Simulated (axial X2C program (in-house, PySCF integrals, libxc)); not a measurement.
Run report: AtBe⁺, relativistic diatomic calculation

System: AtBe⁺. The reference is closed-shell AtBe⁺; the roots are vertical excitation energies. The distance is the PBE0 minimum at charge 1.
Method: EOM-EE-CCSD, two-component X2C with atomic mean-field Coulomb and Gaunt terms, At dyall-acv3z, Be dyall-acv3z (cores contracted) (axial X2C program (in-house, PySCF integrals, libxc)).

Key numbers:

| quantity | value |
| --- | --- |
| outcome | converged |
| HF energy of the reference AtBe⁺ | −22892.75277 hartree |
| MP2 energy of the reference AtBe⁺ | −22893.38617 hartree |
| CCSD energy of the reference AtBe⁺ (with the MP2 share of the virtual spinors left out of the coupled-cluster step) | −22893.34943 hartree |
| CCSD(T) energy of the reference AtBe⁺ | −22893.35925 hartree |
| T1 diagnostic (spinor form; for a closed shell √2 times the usual value) | 0.018 |
| hardware | 1 thread of Arm Neoverse V2, 240 GiB of memory available, shared host |
| wall time | 66 s |
| peak memory | 1.1 GiB |

Input:
```
{"zs": [85, 4], "q": 1, "bas": ["dyall-acv3z", "dyall-acv3z"], "r0": 2.49, "eom": "ee", "thr": -2.0, "nmax": 88}
```

The line is the task of a batch: nuclear charges, charge, bases, a first guess of the distance and further settings. This report covers the levels named above. The log is that of the reference distance 2.204 Å.

The run was one of a batch that the task file lists, launched with:
```bash
python <driver script> task.json out
```

Output:
```
two-component X2C + atomic mean field  HF
basis functions 234  fitting functions 1199  grid points 5080
iter        total energy     max residual
   1     -22892.720890692     1.16e+00
   2     -22892.752039663     1.25e-02
   3     -22892.752614631     2.45e-02
   4     -22892.752758815     3.76e-03
   5     -22892.752771953     8.02e-04
   6     -22892.752774187     5.50e-04
   7     -22892.752774424     7.23e-05
   8     -22892.752774473     6.07e-05
   9     -22892.752774484     3.55e-05
  10     -22892.752774487     2.77e-06
  11     -22892.752774487     3.64e-06
  12     -22892.752774487     1.11e-06
converged
one-electron -31369.50403966  Coulomb 8835.52876329  exact exchange -417.43998215  xc functional 0.00000000  nuclear repulsion 81.63350804  atomic mean-field constant -22.97102400
correlated 18  virtual 276  natural virtual 84  E(MP2) -0.633392943  MP2 remainder -0.145021301
iter   CCSD correlation   residual
   1     -0.437542943   1.36e-01
   2     -0.449845554   5.00e-02
   3     -0.451775623   1.88e-02
   4     -0.451578540   7.83e-03
   5     -0.451620463   2.58e-03
   6     -0.451638785   7.01e-04
   7     -0.451636601   2.85e-04
   8     -0.451638330   1.17e-04
   9     -0.451636816   4.97e-05
  10     -0.451636872   2.05e-05
  11     -0.451636672   9.74e-06
  12     -0.451636750   4.64e-06
  13     -0.451636737   2.15e-06
(T) -0.009815372536057467  T1 0.0184  D1 0.0382  max T2 0.048
EOM-EE-CCSD roots
2*Omega      energy/Eh   energy/eV  one-particle weight
    0       0.09795593      2.6655      0.952
    0       0.11762729      3.2008      0.918
    0       0.14747033      4.0129      0.937
    0       0.17788107      4.8404      0.924
    0       0.18375312      5.0002      0.940
    2       0.06343884      1.7263      0.924
    2       0.09945049      2.7062      0.950
    2       0.14596837      3.9720      0.926
    2       0.18685210      5.0845      0.943
    4       0.06029746      1.6408      0.930
    4       0.15236076      4.1459      0.919
    4       0.19336860      5.2618      0.942
    6       0.15108815      4.1113      0.934
```

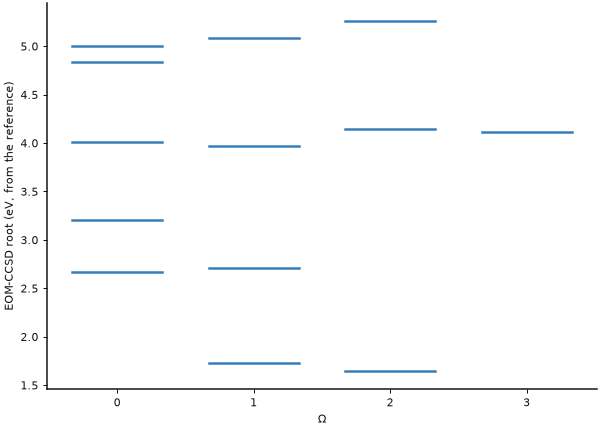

Fig. 1: EOM-CCSD roots by Ω at 2.20 Å. The lowest has Ω = 2 and lies at 1.641 eV, with one-particle weight 0.93.
